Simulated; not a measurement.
## CH6BCl: molecular dynamics (part 1 of 3)

The run: molecular dynamics of CH6BCl. Method and program: RKS revPBE-D4/def2-SVP.

It belongs to a series of runs on one base structure; here: dynamics from the highest image of the converged band. Figures and captions count atoms from 1; the log counts them from 0 in places.

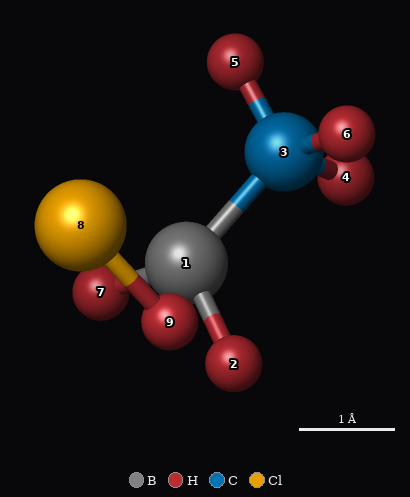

Fig. 1: The starting structure (ball-and-stick view, seen at a tilt; atoms are numbered from 1 in the order of the input). Bond lengths as drawn: B–C 1.57 Å, B–H 1.21 to 1.29 Å, Cl–H 1.47 Å and C–H 1.11 Å.

Summary:

```tsv
quantity	value
outcome	finished
mean temperature over the second half	943 K
trajectory	200 steps, 100 fs
ensemble	nve
temperature in the input	100.0 K
time step	0.5 fs
potential energy (last step)	−14326.1826 eV
mean-field energy (last step)	−14325.8273 eV
largest force (length of the vector) (last step)	2.399 eV/Å
hardware	1 thread of Arm Neoverse V1, 24 GiB of memory available, shared host
wall time	6 min
peak memory	0.14 GiB
```

So short a trajectory is not equilibrated.

The input:
```yaml
crystal:
  periodic: [false, false, false]
  atoms:
    - { symbol: B, position_ang: [0.049576, 0.154931, 0.064853] }
    - { symbol: H, position_ang: [0.11982, -0.233741, 1.291779] }
    - { symbol: C, position_ang: [1.390253, 0.004985, -0.747526] }
    - { symbol: H, position_ang: [1.530271, -1.073828, -0.98626] }
    - { symbol: H, position_ang: [1.340352, 0.542598, -1.716738] }
    - { symbol: H, position_ang: [2.291787, 0.344527, -0.20042] }
    - { symbol: H, position_ang: [-1.067994, -0.028502, -0.365933] }
    - { symbol: Cl, position_ang: [-0.084834, 2.274294, 0.793865] }
    - { symbol: H, position_ang: [0.04357, 0.937937, 1.395278] }
basis:
  gaussian: { orbitals: def2-SVP }
hamiltonian:
  xc: revpbe
  dispersion: d4
md:
  timestep: 0.5
  n_steps: 200
  ensemble: nve
  temperature: 100.0
  initial_velocities: maxwell_boltzmann
  seed: 4836
```

Command:
```bash
dft run input.yaml --threads 1 --pin off --max-ram 2048MiB --backend cpu --events-out ev --progress --plain --runs-dir out
```

Log:
```
Engine: dft, aarch64-unknown-linux-gnu
Functional definition: revPBE
  parameter kappa = 1.245
  parameter beta = 0.06672455060314922
  exchange = pbe_x(kappa = kappa, mu = beta*pi^2/3)
  correlation = pbe_c(beta = beta)
855 factors; their error is unknown
mean field evaluation 1: about -14317.5090 eV, gradient 5.2e1 eV
mean field evaluation 2: about -14305.3407 eV, gradient 7.9e1 eV
mean field evaluation 4: about -14324.9438 eV, gradient 4.9e0 eV
mean field evaluation 8: about -14325.0146 eV, gradient 4.5e-2 eV
mean field evaluation 16: about -14324.9825 eV, gradient 1.9e-5 eV
mean field -14324.98247482 eV, -526.4333961279 hartree, gradient 1.9e-5 eV, S^2 0.000000; 0 other end points of the search recorded, 0 dependent functions left out
the calculation of the forces begins
reference -14324.98251197 eV, -526.4333974929 hartree; 17, 17 occupied and 59, 59 virtual orbitals, 855 factors
md step     0: t =     0.00 fs  T =   100.0 K  F+E_penalty+E_count = -14325.44138476 eV  E_kin = 0.090482 eV  conserved = -14325.35090276 eV  (26 SCF iters)
these checks for a lower state are left out or cut short: starts, cluster_reference, orbital_swaps, neighbouring_geometries, increment
855 factors; their error is unknown
mean field -14324.97965922 eV, -526.4332926565 hartree, gradient 9.4e-6 eV, S^2 0.000000; 0 other end points of the search recorded, 0 dependent functions left out
the calculation of the forces begins
reference -14324.97969633 eV, -526.4332940203 hartree; 17, 17 occupied and 59, 59 virtual orbitals, 855 factors
md step     1: t =     0.50 fs  T =    96.9 K  F+E_penalty+E_count = -14325.43857651 eV  E_kin = 0.087709 eV  conserved = -14325.35086789 eV  (30 SCF iters, 3 dispersion substeps)
[... from here on the SCF iterations and repeated set-up lines of each step are left out, up to the last step ...]
md step     2: t =     1.00 fs  T =    88.5 K  F+E_penalty+E_count = -14325.43082650 eV  E_kin = 0.080072 eV  conserved = -14325.35075405 eV  (30 SCF iters, 3 dispersion substeps)
md step     3: t =     1.50 fs  T =    76.7 K  F+E_penalty+E_count = -14325.41994778 eV  E_kin = 0.069356 eV  conserved = -14325.35059195 eV  (30 SCF iters, 3 dispersion substeps)
md step     4: t =     2.00 fs  T =    64.2 K  F+E_penalty+E_count = -14325.40850234 eV  E_kin = 0.058072 eV  conserved = -14325.35042996 eV  (30 SCF iters, 3 dispersion substeps)
md step     5: t =     2.50 fs  T =    53.9 K  F+E_penalty+E_count = -14325.39904689 eV  E_kin = 0.048729 eV  conserved = -14325.35031816 eV  (30 SCF iters, 3 dispersion substeps)
md step     6: t =     3.00 fs  T =    47.6 K  F+E_penalty+E_count = -14325.39335582 eV  E_kin = 0.043066 eV  conserved = -14325.35028969 eV  (30 SCF iters, 3 dispersion substeps)
md step     7: t =     3.50 fs  T =    45.9 K  F+E_penalty+E_count = -14325.39190553 eV  E_kin = 0.041557 eV  conserved = -14325.35034804 eV  (30 SCF iters, 3 dispersion substeps)
md step     8: t =     4.00 fs  T =    47.9 K  F+E_penalty+E_count = -14325.39381458 eV  E_kin = 0.043348 eV  conserved = -14325.35046689 eV  (30 SCF iters, 3 dispersion substeps)
md step     9: t =     4.50 fs  T =    51.5 K  F+E_penalty+E_count = -14325.39724467 eV  E_kin = 0.046643 eV  conserved = -14325.35060195 eV  (29 SCF iters, 3 dispersion substeps)
md step    10: t =     5.00 fs  T =    54.6 K  F+E_penalty+E_count = -14325.40008448 eV  E_kin = 0.049376 eV  conserved = -14325.35070836 eV  (30 SCF iters, 3 dispersion substeps)
md step    11: t =     5.50 fs  T =    55.1 K  F+E_penalty+E_count = -14325.40065251 eV  E_kin = 0.049898 eV  conserved = -14325.35075492 eV  (30 SCF iters, 3 dispersion substeps)
md step    12: t =     6.00 fs  T =    52.5 K  F+E_penalty+E_count = -14325.39819307 eV  E_kin = 0.047462 eV  conserved = -14325.35073151 eV  (30 SCF iters, 3 dispersion substeps)
md step    13: t =     6.50 fs  T =    46.9 K  F+E_penalty+E_count = -14325.39304392 eV  E_kin = 0.042395 eV  conserved = -14325.35064926 eV  (30 SCF iters, 3 dispersion substeps)
md step    14: t =     7.00 fs  T =    39.7 K  F+E_penalty+E_count = -14325.38646769 eV  E_kin = 0.035932 eV  conserved = -14325.35053530 eV  (30 SCF iters, 3 dispersion substeps)
md step    15: t =     7.50 fs  T =    32.9 K  F+E_penalty+E_count = -14325.38022717 eV  E_kin = 0.029803 eV  conserved = -14325.35042431 eV  (30 SCF iters, 3 dispersion substeps)
md step    16: t =     8.00 fs  T =    28.4 K  F+E_penalty+E_count = -14325.37604026 eV  E_kin = 0.025692 eV  conserved = -14325.35034846 eV  (30 SCF iters, 3 dispersion substeps)
md step    17: t =     8.50 fs  T =    27.4 K  F+E_penalty+E_count = -14325.37507524 eV  E_kin = 0.024747 eV  conserved = -14325.35032816 eV  (27 SCF iters, 3 dispersion substeps)
md step    18: t =     9.00 fs  T =    30.1 K  F+E_penalty+E_count = -14325.37763086 eV  E_kin = 0.027264 eV  conserved = -14325.35036696 eV  (30 SCF iters, 3 dispersion substeps)
md step    19: t =     9.50 fs  T =    36.1 K  F+E_penalty+E_count = -14325.38308417 eV  E_kin = 0.032633 eV  conserved = -14325.35045147 eV  (29 SCF iters, 3 dispersion substeps)
md step    20: t =    10.00 fs  T =    43.7 K  F+E_penalty+E_count = -14325.39010439 eV  E_kin = 0.039548 eV  conserved = -14325.35055603 eV  (29 SCF iters, 3 dispersion substeps)
md step    21: t =    10.50 fs  T =    51.3 K  F+E_penalty+E_count = -14325.39705491 eV  E_kin = 0.046404 eV  conserved = -14325.35065091 eV  (29 SCF iters, 3 dispersion substeps)
md step    22: t =    11.00 fs  T =    57.2 K  F+E_penalty+E_count = -14325.40246090 eV  E_kin = 0.051751 eV  conserved = -14325.35071030 eV  (30 SCF iters, 3 dispersion substeps)
md step    23: t =    11.50 fs  T =    60.4 K  F+E_penalty+E_count = -14325.40541502 eV  E_kin = 0.054696 eV  conserved = -14325.35071874 eV  (30 SCF iters, 3 dispersion substeps)
md step    24: t =    12.00 fs  T =    60.9 K  F+E_penalty+E_count = -14325.40581410 eV  E_kin = 0.055138 eV  conserved = -14325.35067631 eV  (30 SCF iters, 3 dispersion substeps)
md step    25: t =    12.50 fs  T =    59.4 K  F+E_penalty+E_count = -14325.40435280 eV  E_kin = 0.053754 eV  conserved = -14325.35059921 eV  (30 SCF iters, 3 dispersion substeps)
md step    26: t =    13.00 fs  T =    57.2 K  F+E_penalty+E_count = -14325.40226502 eV  E_kin = 0.051750 eV  conserved = -14325.35051524 eV  (30 SCF iters, 3 dispersion substeps)
md step    27: t =    13.50 fs  T =    55.7 K  F+E_penalty+E_count = -14325.40088801 eV  E_kin = 0.050434 eV  conserved = -14325.35045372 eV  (30 SCF iters, 3 dispersion substeps)
md step    28: t =    14.00 fs  T =    56.1 K  F+E_penalty+E_count = -14325.40120533 eV  E_kin = 0.050771 eV  conserved = -14325.35043389 eV  (30 SCF iters, 3 dispersion substeps)
md step    29: t =    14.50 fs  T =    58.7 K  F+E_penalty+E_count = -14325.40354596 eV  E_kin = 0.053088 eV  conserved = -14325.35045783 eV  (30 SCF iters, 3 dispersion substeps)
md step    30: t =    15.00 fs  T =    63.0 K  F+E_penalty+E_count = -14325.40754714 eV  E_kin = 0.057035 eV  conserved = -14325.35051181 eV  (30 SCF iters, 3 dispersion substeps)
md step    31: t =    15.50 fs  T =    68.3 K  F+E_penalty+E_count = -14325.41236309 eV  E_kin = 0.061789 eV  conserved = -14325.35057418 eV  (30 SCF iters, 3 dispersion substeps)
md step    32: t =    16.00 fs  T =    73.4 K  F+E_penalty+E_count = -14325.41700185 eV  E_kin = 0.066378 eV  conserved = -14325.35062432 eV  (30 SCF iters, 3 dispersion substeps)
md step    33: t =    16.50 fs  T =    77.4 K  F+E_penalty+E_count = -14325.42065243 eV  E_kin = 0.070004 eV  conserved = -14325.35064844 eV  (30 SCF iters, 3 dispersion substeps)
md step    34: t =    17.00 fs  T =    79.9 K  F+E_penalty+E_count = -14325.42290746 eV  E_kin = 0.072266 eV  conserved = -14325.35064176 eV  (30 SCF iters, 3 dispersion substeps)
md step    35: t =    17.50 fs  T =    80.9 K  F+E_penalty+E_count = -14325.42384148 eV  E_kin = 0.073233 eV  conserved = -14325.35060880 eV  (30 SCF iters, 3 dispersion substeps)
md step    36: t =    18.00 fs  T =    81.1 K  F+E_penalty+E_count = -14325.42393975 eV  E_kin = 0.073378 eV  conserved = -14325.35056221 eV  (27 SCF iters, 3 dispersion substeps)
md step    37: t =    18.50 fs  T =    81.1 K  F+E_penalty+E_count = -14325.42390009 eV  E_kin = 0.073381 eV  conserved = -14325.35051944 eV  (30 SCF iters, 3 dispersion substeps)
md step    38: t =    19.00 fs  T =    81.6 K  F+E_penalty+E_count = -14325.42436439 eV  E_kin = 0.073867 eV  conserved = -14325.35049699 eV  (30 SCF iters, 3 dispersion substeps)
md step    39: t =    19.50 fs  T =    83.1 K  F+E_penalty+E_count = -14325.42566987 eV  E_kin = 0.075166 eV  conserved = -14325.35050409 eV  (29 SCF iters, 3 dispersion substeps)
md step    40: t =    20.00 fs  T =    85.3 K  F+E_penalty+E_count = -14325.42771367 eV  E_kin = 0.077175 eV  conserved = -14325.35053878 eV  (29 SCF iters, 3 dispersion substeps)
md step    41: t =    20.50 fs  T =    87.7 K  F+E_penalty+E_count = -14325.42998493 eV  E_kin = 0.079397 eV  conserved = -14325.35058842 eV  (29 SCF iters, 3 dispersion substeps)
md step    42: t =    21.00 fs  T =    89.7 K  F+E_penalty+E_count = -14325.43175515 eV  E_kin = 0.081121 eV  conserved = -14325.35063384 eV  (29 SCF iters, 3 dispersion substeps)
md step    43: t =    21.50 fs  T =    90.3 K  F+E_penalty+E_count = -14325.43236541 eV  E_kin = 0.081710 eV  conserved = -14325.35065556 eV  (29 SCF iters, 3 dispersion substeps)
md step    44: t =    22.00 fs  T =    89.4 K  F+E_penalty+E_count = -14325.43152109 eV  E_kin = 0.080881 eV  conserved = -14325.35064011 eV  (28 SCF iters, 3 dispersion substeps)
md step    45: t =    22.50 fs  T =    87.2 K  F+E_penalty+E_count = -14325.42949917 eV  E_kin = 0.078914 eV  conserved = -14325.35058484 eV  (28 SCF iters, 3 dispersion substeps)
md step    46: t =    23.00 fs  T =    84.8 K  F+E_penalty+E_count = -14325.42718619 eV  E_kin = 0.076685 eV  conserved = -14325.35050163 eV  (29 SCF iters, 3 dispersion substeps)
md step    47: t =    23.50 fs  T =    83.4 K  F+E_penalty+E_count = -14325.42589190 eV  E_kin = 0.075476 eV  conserved = -14325.35041613 eV  (28 SCF iters, 3 dispersion substeps)
md step    48: t =    24.00 fs  T =    84.6 K  F+E_penalty+E_count = -14325.42695193 eV  E_kin = 0.076591 eV  conserved = -14325.35036045 eV  (28 SCF iters, 3 dispersion substeps)
md step    49: t =    24.50 fs  T =    89.4 K  F+E_penalty+E_count = -14325.43123409 eV  E_kin = 0.080874 eV  conserved = -14325.35035979 eV  (28 SCF iters, 3 dispersion substeps)
md step    50: t =    25.00 fs  T =    97.6 K  F+E_penalty+E_count = -14325.43875238 eV  E_kin = 0.088333 eV  conserved = -14325.35041933 eV  (28 SCF iters, 3 dispersion substeps)
md step    51: t =    25.50 fs  T =   108.4 K  F+E_penalty+E_count = -14325.44858984 eV  E_kin = 0.098071 eV  conserved = -14325.35051906 eV  (28 SCF iters, 3 dispersion substeps)
md step    52: t =    26.00 fs  T =   120.0 K  F+E_penalty+E_count = -14325.45920793 eV  E_kin = 0.108587 eV  conserved = -14325.35062084 eV  (28 SCF iters, 3 dispersion substeps)
md step    53: t =    26.50 fs  T =   130.8 K  F+E_penalty+E_count = -14325.46903301 eV  E_kin = 0.118348 eV  conserved = -14325.35068464 eV  (28 SCF iters, 3 dispersion substeps)
md step    54: t =    27.00 fs  T =   139.7 K  F+E_penalty+E_count = -14325.47707397 eV  E_kin = 0.126389 eV  conserved = -14325.35068516 eV  (28 SCF iters, 3 dispersion substeps)
md step    55: t =    27.50 fs  T =   146.7 K  F+E_penalty+E_count = -14325.48331738 eV  E_kin = 0.132696 eV  conserved = -14325.35062105 eV  (27 SCF iters, 3 dispersion substeps)
md step    56: t =    28.00 fs  T =   152.8 K  F+E_penalty+E_count = -14325.48875442 eV  E_kin = 0.138240 eV  conserved = -14325.35051413 eV  (28 SCF iters, 3 dispersion substeps)
md step    57: t =    28.50 fs  T =   159.9 K  F+E_penalty+E_count = -14325.49504714 eV  E_kin = 0.144646 eV  conserved = -14325.35040071 eV  (28 SCF iters, 3 dispersion substeps)
md step    58: t =    29.00 fs  T =   169.8 K  F+E_penalty+E_count = -14325.50396842 eV  E_kin = 0.153650 eV  conserved = -14325.35031819 eV  (28 SCF iters, 3 dispersion substeps)
md step    59: t =    29.50 fs  T =   184.0 K  F+E_penalty+E_count = -14325.51681934 eV  E_kin = 0.166526 eV  conserved = -14325.35029343 eV  (28 SCF iters, 3 dispersion substeps)
md step    60: t =    30.00 fs  T =   203.0 K  F+E_penalty+E_count = -14325.53401753 eV  E_kin = 0.183684 eV  conserved = -14325.35033348 eV  (28 SCF iters, 3 dispersion substeps)
md step    61: t =    30.50 fs  T =   226.1 K  F+E_penalty+E_count = -14325.55498899 eV  E_kin = 0.204563 eV  conserved = -14325.35042556 eV  (28 SCF iters, 3 dispersion substeps)
md step    62: t =    31.00 fs  T =   251.8 K  F+E_penalty+E_count = -14325.57838111 eV  E_kin = 0.227839 eV  conserved = -14325.35054251 eV  (28 SCF iters, 3 dispersion substeps)
md step    63: t =    31.50 fs  T =   278.3 K  F+E_penalty+E_count = -14325.60250399 eV  E_kin = 0.251851 eV  conserved = -14325.35065265 eV  (28 SCF iters, 3 dispersion substeps)
md step    64: t =    32.00 fs  T =   304.0 K  F+E_penalty+E_count = -14325.62578387 eV  E_kin = 0.275054 eV  conserved = -14325.35073003 eV  (28 SCF iters, 3 dispersion substeps)
md step    65: t =    32.50 fs  T =   327.3 K  F+E_penalty+E_count = -14325.64694182 eV  E_kin = 0.296185 eV  conserved = -14325.35075708 eV  (28 SCF iters, 3 dispersion substeps)
md step    66: t =    33.00 fs  T =   347.4 K  F+E_penalty+E_count = -14325.66507973 eV  E_kin = 0.314361 eV  conserved = -14325.35071880 eV  (28 SCF iters, 3 dispersion substeps)
md step    67: t =    33.50 fs  T =   364.4 K  F+E_penalty+E_count = -14325.68037627 eV  E_kin = 0.329755 eV  conserved = -14325.35062129 eV  (28 SCF iters, 3 dispersion substeps)
md step    68: t =    34.00 fs  T =   380.1 K  F+E_penalty+E_count = -14325.69443261 eV  E_kin = 0.343933 eV  conserved = -14325.35049976 eV  (28 SCF iters, 3 dispersion substeps)
md step    69: t =    34.50 fs  T =   396.8 K  F+E_penalty+E_count = -14325.70944162 eV  E_kin = 0.359046 eV  conserved = -14325.35039585 eV  (28 SCF iters, 3 dispersion substeps)
md step    70: t =    35.00 fs  T =   416.6 K  F+E_penalty+E_count = -14325.72726967 eV  E_kin = 0.376924 eV  conserved = -14325.35034586 eV  (28 SCF iters, 3 dispersion substeps)
md step    71: t =    35.50 fs  T =   440.4 K  F+E_penalty+E_count = -14325.74887612 eV  E_kin = 0.398508 eV  conserved = -14325.35036824 eV  (29 SCF iters, 3 dispersion substeps)
md step    72: t =    36.00 fs  T =   468.2 K  F+E_penalty+E_count = -14325.77406729 eV  E_kin = 0.423615 eV  conserved = -14325.35045247 eV  (29 SCF iters, 3 dispersion substeps)
md step    73: t =    36.50 fs  T =   498.6 K  F+E_penalty+E_count = -14325.80167355 eV  E_kin = 0.451110 eV  conserved = -14325.35056366 eV  (28 SCF iters, 3 dispersion substeps)
md step    74: t =    37.00 fs  T =   529.8 K  F+E_penalty+E_count = -14325.83007870 eV  E_kin = 0.479416 eV  conserved = -14325.35066300 eV  (28 SCF iters, 3 dispersion substeps)
md step    75: t =    37.50 fs  T =   560.4 K  F+E_penalty+E_count = -14325.85779965 eV  E_kin = 0.507068 eV  conserved = -14325.35073158 eV  (27 SCF iters, 3 dispersion substeps)
md step    76: t =    38.00 fs  T =   589.1 K  F+E_penalty+E_count = -14325.88377877 eV  E_kin = 0.533003 eV  conserved = -14325.35077553 eV  (28 SCF iters, 3 dispersion substeps)
md step    77: t =    38.50 fs  T =   615.1 K  F+E_penalty+E_count = -14325.90731843 eV  E_kin = 0.556511 eV  conserved = -14325.35080750 eV  (28 SCF iters, 3 dispersion substeps)
md step    78: t =    39.00 fs  T =   637.8 K  F+E_penalty+E_count = -14325.92793155 eV  E_kin = 0.577109 eV  conserved = -14325.35082265 eV  (28 SCF iters, 3 dispersion substeps)
md step    79: t =    39.50 fs  T =   657.2 K  F+E_penalty+E_count = -14325.94543798 eV  E_kin = 0.594640 eV  conserved = -14325.35079836 eV  (28 SCF iters, 3 dispersion substeps)
md step    80: t =    40.00 fs  T =   673.7 K  F+E_penalty+E_count = -14325.96029810 eV  E_kin = 0.609578 eV  conserved = -14325.35071979 eV  (28 SCF iters, 3 dispersion substeps)
md step    81: t =    40.50 fs  T =   688.8 K  F+E_penalty+E_count = -14325.97381089 eV  E_kin = 0.623208 eV  conserved = -14325.35060315 eV  (27 SCF iters, 3 dispersion substeps)
md step    82: t =    41.00 fs  T =   704.4 K  F+E_penalty+E_count = -14325.98782713 eV  E_kin = 0.637334 eV  conserved = -14325.35049325 eV  (28 SCF iters, 3 dispersion substeps)
md step    83: t =    41.50 fs  T =   722.3 K  F+E_penalty+E_count = -14326.00401745 eV  E_kin = 0.653579 eV  conserved = -14325.35043837 eV  (28 SCF iters, 3 dispersion substeps)
md step    84: t =    42.00 fs  T =   743.4 K  F+E_penalty+E_count = -14326.02312439 eV  E_kin = 0.672662 eV  conserved = -14325.35046287 eV  (28 SCF iters, 3 dispersion substeps)
```
